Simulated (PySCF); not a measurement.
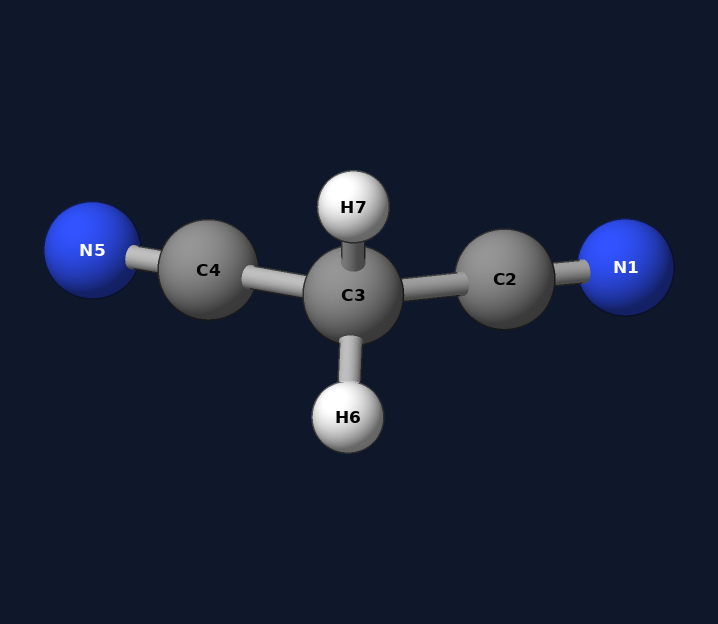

The questions are on isotropic NMR shieldings of the C atoms. The computed structure is the end point of a PBE0-D3(BJ)/def2-TZVP optimisation. No frequency run is at hand to confirm it as a minimum. Level of theory: GIAO WP04/pcSseg-2 NMR shielding, non-relativistic, IEF-PCM chloroform (PySCF 2.14.0).

Give the isotropic NMR shieldings of the C atoms atom by atom.

```json
{"atom": "C2", "σ (ppm)": "57.4"}
{"atom": "C3", "σ (ppm)": "163.1"}
{"atom": "C4", "σ (ppm)": "57.4"}
```

The WP04/pcSseg-2 NMR shielding run behind this (7 atoms in its input) took 8.8 s (wall time) on one thread of Intel Xeon 6975P-C, with a peak memory of 1 GiB. The host was shared with other jobs, which can slow a run.
